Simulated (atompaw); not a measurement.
**Pseudopotential generation, with input and output: In**

- system: indium (In, Z = 49), core [Kr], reference valence 4d10 5s1 5p0 (an ion of charge +2), valence charge 13.
- method: PAW (atompaw) potential, PBE, scalar-relativistic, made with atompaw 4.2.0.5

## Input file
```
In 49
GGA-PBE scalarrelativistic loggrid 1500 logderivrange -5 5 251
5 5 4 0 0 0
5 0 1
5 1 0
0 0 0
c
c
c
c
v
c
c
c
v
c
v
2
2.60 2.15 2.55 2.05
y
2.5
n
y
0.05
n
y
1.25
n
custom polynom2 7 10 vanderbiltortho besselshape
3 0 troulliermartins
2.60
1.55
2.60
2.60
1.35
2.60
```

The lines that ask for output files, and the closing END, are left off the end of the input.

Launched with:
```bash
atompaw < In.input > In.log
```

## Output
```
 Completed calculations for In (AE)

 Exchange-correlation type: GGA, Perdew-Burke-Ernzerhof

 Radial integration grid is logarithmic
 r0 =   1.7725997E-04 h =   8.6857385E-03   n =      1500 rmax =   8.0000000E+01

 Scalar relativistic calculation

 AEatom converged in  23 iterations
   nz     =  49.00
   delta  =       2.314872391861E-15

 All Electron Orbital energies:
  n  l      occupancy      energy
  1  0      2.0000000E+00 -2.0412489E+03
  2  0      2.0000000E+00 -3.0676017E+02
  3  0      2.0000000E+00 -5.9285602E+01
  4  0      2.0000000E+00 -1.0122136E+01
  5  0      1.0000000E+00 -1.7398391E+00
  2  1      6.0000000E+00 -2.7546477E+02
  3  1      6.0000000E+00 -4.9037469E+01
  4  1      6.0000000E+00 -7.0699949E+00
  5  1      0.0000000E+00 -1.1918203E+00
  3  2      1.0000000E+01 -3.3129980E+01
  4  2      1.0000000E+01 -2.6848873E+00

 Total energy
   Total                    :   -11761.46406980346546

 ---
 Completed calculations for In (SC)

 Exchange-correlation type: GGA, Perdew-Burke-Ernzerhof

 Radial integration grid is logarithmic
 r0 =   1.7725997E-04 h =   8.6857385E-03   n =      1500 rmax =   8.0000000E+01

 Scalar relativistic calculation

 SCatom converged in   3 iterations
   nz     =  49.00
   delta  =       8.696474474969E-17

 Valence Electron Orbital energies:
  n  l      occupancy      energy
   5  0      1.0000000E+00 -1.7398391E+00
   5  1      0.0000000E+00 -1.1918203E+00
   4  2      1.0000000E+01 -2.6848873E+00

 Total energy
   Total                    :   -11761.46406980071879
   Valence                  :     -408.76003896422901

 PAW parameters:
       lmax =            2
         rc =    2.6111219635890541
        irc =         1106
   rc_shape =    2.1569160755190584
    rc_vloc =    2.5661515711738305
    rc_core =    2.0652413963048324
   Vloc: Norm-conserving Troullier-Martins with l= 3;e=   0.0000E+00
   Projector type: improved polynomial pseudization + Vanderbilt ortho.
   Bessel compensation charge shape zeroed at   2.1569E+00

 Number of basis functions     6
 No.   n  nodes  l      Energy         Cp coeff         Occ
  1    5    4    0   -0.1739839E+01  0.2378799E+01  0.1000000E+01
  2  999    5    0    0.2500000E+01  0.2218404E+01  0.0000000E+00
  3    5    3    1   -0.1191820E+01  0.3597308E+02  0.0000000E+00
  4  999    4    1    0.5000000E-01  0.2536693E+01  0.0000000E+00
  5    4    1    2   -0.2684887E+01 -0.2980673E+01  0.1000000E+02
  6  999    2    2    0.1250000E+01  0.1577927E+01  0.0000000E+00

 Eigenvalues of overlap operator (in the basis of projectors):
    1       -2.97659949E+00
    2        2.73284821E-01
    3        9.40892246E-01
    4        3.75329536E+00
    5        6.26059520E+02
    6        2.08499716E+04

The overlap operator has at least one negative eigenvalue!
It might be not positive definite...
Program is stopping.
This probably means that your projectors are too similar
or that your PAW basis is incomplete.
Advice: try to change your input parameters (f.i. : reference energies).
```

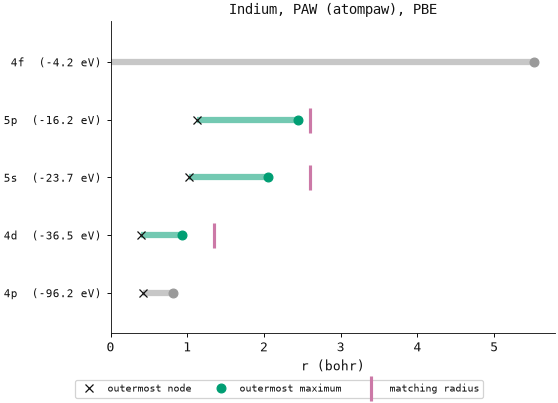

Outer shells of the all-electron reference atom: each bar runs from the outermost node (or the nucleus) to the outermost maximum of u(r); the tick is the radius chosen for the pseudo-wave. Shells without a tick have no pseudo-wave of their own. Levels, nodes and maxima are from ld1.x, scalar-relativistic.

- Radii against the shells: 4d: 1.35 bohr, outside the maximum; 5s: 2.60 bohr, outside the maximum; 5p: 2.60 bohr, outside the maximum.

## Outcome

- outcome: ended with an error
- hardware: 1 CPU thread, shared host
- wall time: 1.5 s

## What went wrong

The generator stopped with the message “atompaw: The overlap operator has at least one negative eigenvalue!”. In words: the overlap operator built from these waves and projectors is not positive definite.
